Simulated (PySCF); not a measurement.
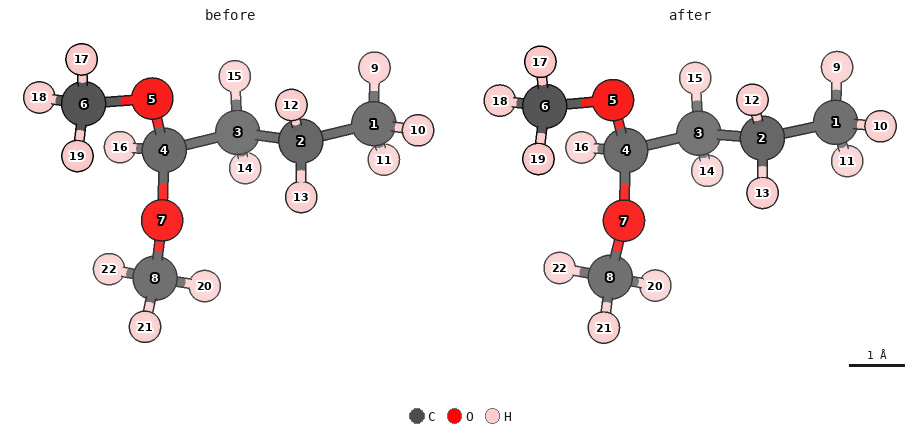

The structure of C$_{6}$H$_{14}$O$_{2}$ before (left) and after (right) a relaxation, at one scale.

The picture is a ball-and-stick view, seen from a free direction.

The start comes from GFN2-xTB.

The calculation used PBE0-D3(BJ)/def2-SVP geometry optimisation, gas phase in PySCF 2.14.0, density-fitted response routines. 

### Summarise the run.

The energy falls by 1.33 kcal/mol in 10 geometry steps. The largest force component goes from 0.97 to 0.01 eV/Å. The largest move after the best rigid fit is that of H20, 0.22 Å. By element the largest moves are H 0.22 Å, C 0.09 Å, O 0.04 Å. Some distances before and after: C1–H10 1.087 → 1.101 Å, O5–C6 1.412 → 1.400 Å, C6–H18 1.097 → 1.108 Å, O7–C8 1.403 → 1.393 Å.

Timing: the PBE0-D3(BJ)/def2-SVP geometry optimisation behind this (22 atoms in its input) took 4.7 min (wall time) on one thread (processor not recorded).
